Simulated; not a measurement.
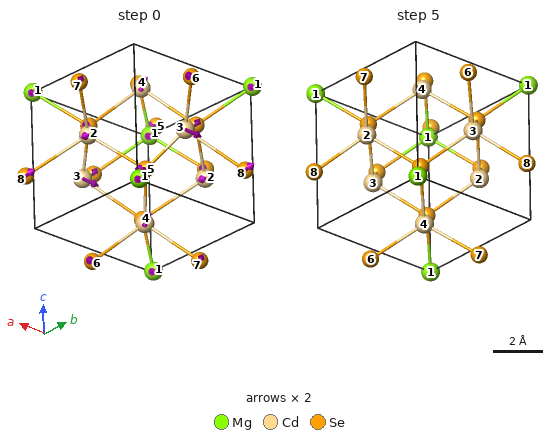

The structure of crystalline MgCd₃Se₄ (a generated structure, set up in P1) (coarse preliminary run) before (left) and after (right) a relaxation, at one scale. The purple arrows give the displacements (the part carried along by the change of the cell is left out), magnified 2 times.

Style: ball-and-stick. Shown: the cell of the calculation, from a free direction.

Level of theory: DFT PBE, scalar-relativistic, plane waves, PAW. (plane-wave cutoff 420 eV; k-point mesh 2 × 2 × 2; occupations gaussian; smearing width 0.1 eV; no spin polarisation; cell and atoms relaxed; force threshold 0.025 eV/Å; at most 60 steps)

### What changed between the two?

Over 4 accepted moves (5 points after the start) the energy falls by 2.268 eV per cell of the calculation. The largest force component goes from 2.8 to 0.0027 eV/Å. Pressure: 2.43 GPa at the start and −0.02 GPa at the end. The SCF was repeated once at an unchanged geometry on a basis and grid sized afresh for the cell, which shifted the energy by 1.6 meV per cell of the calculation at most. The atom that moves furthest relative to the cell is Cd3 (0.40 Å roughly along [−3 1 −1]). By element the largest moves are Cd 0.40 Å, Se 0.33 Å, Mg 0.21 Å. The volume changes by −4.0 %, with a 6.283 → 6.151 Å (−2.1 %), b 6.185 → 6.142 Å (−0.7 %), c 6.248 → 6.158 Å (−1.4 %), α 92.1° → 90.0°, β 90.3° → 90.0°, γ 92.0° → 90.1°. Near-neighbour distances that change, for instance: Mg1–Se5 3.084 → 2.605 Å, Cd2–Se8 3.110 → 2.683 Å, Cd2–Se6 2.301 → 2.683 Å, Mg1–Se8 2.292 → 2.605 Å. Bond angles that change, for instance: Se5–Cd3–Se6 127.0° → 108.4°, Mg1–Se8–Cd3 129.1° → 110.8°, Cd3–Se5–Cd4 125.5° → 108.2°. The space group, which depends on the tolerance, stays P1 (No. 1). Cost: 19 s on 4 threads of Arm Neoverse V1 (shared host), peak memory 0.77 GiB.
